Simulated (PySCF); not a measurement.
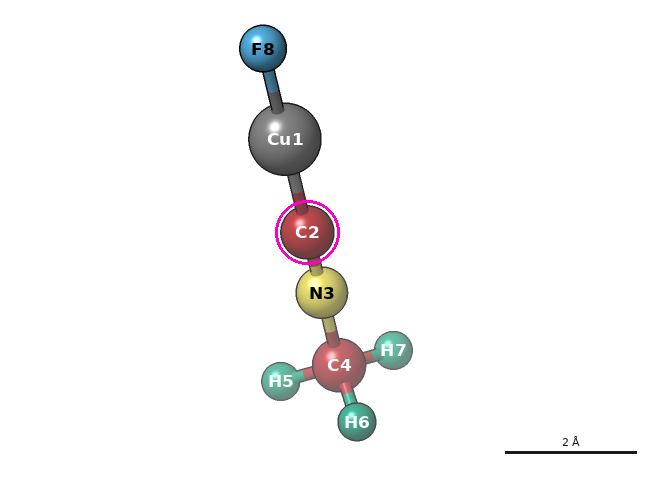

Orthographic view. Distant atoms are faded towards the background colour. Charge 0, singlet. The computed structure is the end point of a PBE0-D3(BJ)/def2-SVP optimisation. No frequency run is at hand to confirm it as a minimum.

### Name the neighbours of the circled atom.

The circled atom is C2; it is bonded to Cu1, N3.

### Which atom is nearest the viewer?

F8, 2.6 Å in front of the mean position.

### What is the shortest path along bonds from the circled atom to H5?

C2–N3–C4–H5, 3 bonds; through space the two are 3.12 Å apart.

The PBE0-D3(BJ)/def2-SVP geometry optimisation behind this (8 atoms in its input) took 70 s of wall time on one thread of AMD EPYC, with a peak memory of 0.41 GiB. The host was shared, so the time is rough.
